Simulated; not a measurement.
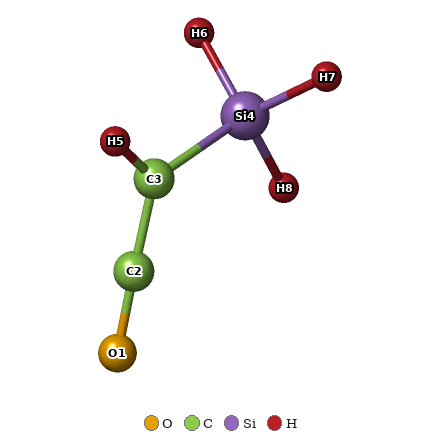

The system is C₂H₄OSi (SMILES O=C=C[SiH3]) with the probe HF; the picture shows it without the atoms that are moved over the map. 
- The probe is moved over a plane parallel to the molecule's main plane, 3.31 Å above it.
- The first coordinate is: x of the probe's H atom; the second: y of the probe's H atom.
- Nothing is relaxed (molecule and probe rigid, the probe upright with H nearest the plane).
- Grid: 11 × 9 points.
- Energies: kcal/mol, counted from molecule and probe far apart, each relaxed in its own basis (no counterpoise correction).
- Method: RKS PBE0-D4/def2-SVPD.

Range: x of the probe's H atom from −3.95 to 3.95 Å; y of the probe's H atom from −3.16 to 3.16 Å.

What will the energy surface look like?

The lowest grid point is at x of the probe's H atom = 2.37 Å, y of the probe's H atom = 0.00 Å, −1.68 kcal/mol from molecule and probe far apart, each relaxed in its own basis (no counterpoise correction). The bottom of the well lies between grid points, at about x of the probe's H atom = 2.68 Å, y of the probe's H atom = −0.10 Å, about 0.036 kcal/mol lower on the interpolated surface. Higher local minima lie near x of the probe's H atom = 0.79 Å, y of the probe's H atom = 0.79 Å (0.10 kcal/mol above the lowest at that grid point); x of the probe's H atom = −2.37 Å, y of the probe's H atom = −0.79 Å (0.55 kcal/mol above the lowest at that grid point). The highest grid point, x of the probe's H atom = 2.37 Å, y of the probe's H atom = 3.16 Å, lies 1.81 kcal/mol above the lowest. On the interpolated surface the easiest way out of the lowest well to the well at about x of the probe's H atom = 0.61 Å, y of the probe's H atom = 0.58 Å passes a barrier of about 0.23 kcal/mol, counted from the interpolated bottom of the well. Fitted over the points near the minimum, the curvatures are about 0.032 and 0.06 eV/Å² along the soft and the stiff direction.

```tsv
y of the probe's H atom ↓, x of the probe's H atom →	−3.95	−3.16	−2.37	−1.58	−0.79	0.00	0.79	1.58	2.37	3.16	3.95
3.16	0.00	0.03	0.07	0.09	0.07	0.04	0.05	0.10	0.13	0.13	0.11
2.37	−0.11	−0.10	−0.09	−0.13	−0.26	−0.42	−0.43	−0.30	−0.17	−0.10	−0.05
1.58	−0.27	−0.32	−0.36	−0.45	−0.72	−1.06	−1.10	−0.89	−0.70	−0.55	−0.36
0.79	−0.47	−0.62	−0.71	−0.79	−1.08	−1.50	−1.58	−1.39	−1.31	−1.15	−0.78
0.00	−0.65	−0.89	−1.03	−1.01	−1.10	−1.36	−1.44	−1.45	−1.68	−1.62	−1.07
−0.79	−0.71	−0.98	−1.12	−1.03	−0.87	−0.88	−0.93	−1.09	−1.41	−1.39	−0.94
−1.58	−0.63	−0.84	−0.93	−0.83	−0.63	−0.52	−0.56	−0.70	−0.88	−0.84	−0.58
−2.37	−0.48	−0.60	−0.64	−0.56	−0.43	−0.35	−0.36	−0.43	−0.47	−0.41	−0.26
−3.16	−0.33	−0.39	−0.40	−0.35	−0.28	−0.23	−0.23	−0.25	−0.23	−0.16	−0.08
```

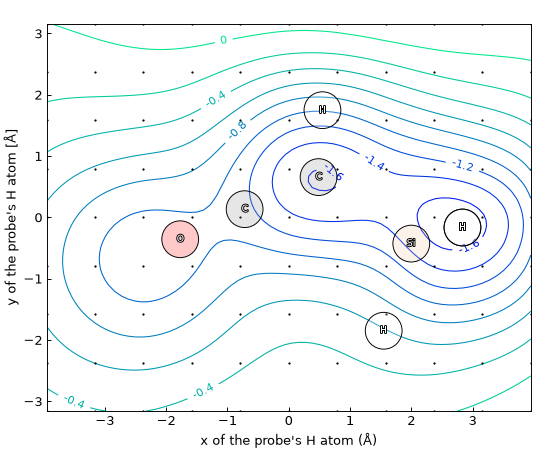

Drawn: contour lines labelled in kcal/mol, dots at the grid points, labelled circles for the molecule's atoms, projected on the plane. Between grid points the surface is interpolated.

The whole map (99 points run) took 11 min on 1 thread of Arm Neoverse V2, with other jobs on the host.
